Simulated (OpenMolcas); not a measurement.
## Run report: NClO, excited-state calculation (part 4 of 4)

NClO (nitrosyl chloride); CASPT2/ANO-RCC-VDZP, DKH2 (OpenMolcas 26.06). The geometry comes from this level: GFN2-xTB.

Geometry of the input (Å):
```
O  0.9954  -0.3260  0.5127
N  0.0059  -0.5514  -0.0561
Cl -1.0013  0.8774  -0.4566
```

Log, continued:
```
  a Hamiltonian matrix assumed to be diagonal with energies read from the wavefunction file(s).

  Nr of states:                    3

   State:        1   2   3
  JobIph:        1   1   1
 Root nr:        1   2   3

  HAMILTONIAN MATRIX FOR THE ORIGINAL STATES:

  Diagonal, with energies
   -590.75947338   -590.65361393   -590.58391962

      OVERLAP MATRIX FOR THE ORIGINAL STATES:

  Diagonal, with elements
      1.00000000      1.00000000      1.00000000

::    RASSI State    1     Total energy:    -590.75947338371680
::    RASSI State    2     Total energy:    -590.65361393124181
::    RASSI State    3     Total energy:    -590.58391961803136

      ****************************************************************************************************
      *                                         Spin-free section                                        *
      *                 Note: index according to input order, order according to energy.                 *
      ****************************************************************************************************

  SPIN-FREE ENERGIES:
  (Shifted by EMIN (a.u.) =       -590.7594733837)

 SF State       Relative EMIN(au)   Rel lowest level(eV)    D:o, cm**(-1)

     1             0.0000000000        0.0000000000              0.0000
     2             0.1058594525        2.8805824491          23233.4643
     3             0.1755537657        4.7770613250          38529.5980

++ Dipole transition strengths (spin-free states):
   -----------------------------------------------
     for osc. strength at least  1.00000000E-05

      From   To        Osc. strength     Einstein coefficients Ax, Ay, Az (sec-1)    Total A (sec-1)
     -----------------------------------------------------------------------------------------------
         1    2       3.05448924E-04  2.48289373E+04  1.03145397E+03  8.41183561E+04  1.09978747E+05
         1    3       1.24390745E-02  6.81663021E+06  4.00197750E+06  1.49879816E+06  1.23174059E+07
         2    3       4.44610002E-05  1.43508960E+03  7.47910698E+01  5.42892616E+03  6.93880683E+03
     -----------------------------------------------------------------------------------------------
--

++ Velocity transition strengths (spin-free states):
   -------------------------------------------------
     for osc. strength at least  1.00000000E-05

      From   To        Osc. strength     Einstein coefficients Ax, Ay, Az (sec-1)    Total A (sec-1)
     -----------------------------------------------------------------------------------------------
         1    2       2.32724070E-04  2.06002075E+04  7.23666945E+02  6.24698460E+04  8.37937205E+04
         1    3       9.17463046E-03  5.63221472E+06  2.13618106E+06  1.31649610E+06  9.08489188E+06
         2    3       2.84989063E-03  1.00493183E+05  3.49631610E+03  3.40778736E+05  4.44768235E+05
     -----------------------------------------------------------------------------------------------
--

++ Length and velocity gauge comparison (spin-free states):
   --------------------------------------------------------

 --------------------------------------------------
 A comparison between the dipole oscillator strengths in
 length and velocity gauge will be performed

     All dipole oscillator differences above the tolerance of   1.00000000E-01  will be printed

 Due to basis set deficiency these oscillator may be problematic

 The tolerance is defined as ABS(1-O_l/O_v)
 O_l : dipole oscillator strength in length gauge
 O_p : dipole oscillator strength in velocity gauge
 --------------------------------------------------

  Problematic transitions have been found

      From   To       Difference (%) Osc. st. (len.) Osc. st. (vel.)
     ---------------------------------------------------------------
         1    2            31.249390  3.05448924E-04  2.32724070E-04
         1    3            35.581205  1.24390745E-02  9.17463046E-03
         2    3            98.439905  4.44610002E-05  2.84989063E-03
     ---------------------------------------------------------------

 Number of problematic transitions =                     3

--

 Electric-dipole - electric-octupole not included
 Electric-dipole - magnetic-quadrupole not included

      ****************************************************************************************************
      *                                    Special properties section                                    *
      ****************************************************************************************************

--- Stop Module: rassi /rc=_RC_ALL_IS_WELL_ ---

.##################.
.# Happy landing! #.
.##################.

    Timing: Wall=8.32 User=7.53 System=0.78
```

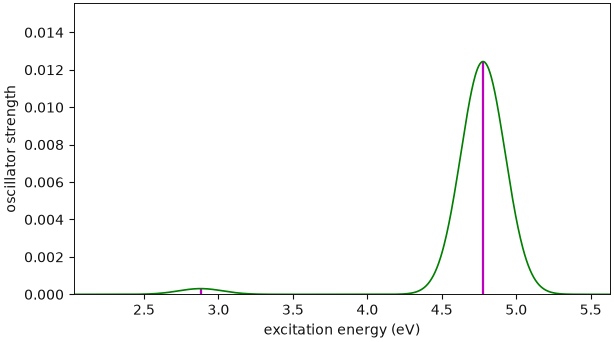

Figure 1. Computed excitations as sticks (degenerate states added up, dark ones marked on the axis), with a Gaussian envelope of 0.35 eV full width at half maximum, scaled to the tallest. Of the 2 states the lowest lies at 2.88 eV (f = 0.000); the strongest line is at 4.78 eV, or 260 nm (f = 0.012).

Results in brief:

- outcome: converged
- total energy: −590.759473 hartree
- CASSCF energy: −590.389711 hartree
- basis functions: 46
- lowest singlet excitation: 2.88 eV
- wall time: 8.7 s
- peak memory: 0.38 GiB

Hardware: one thread of Arm Neoverse V1. The host was shared with other jobs.
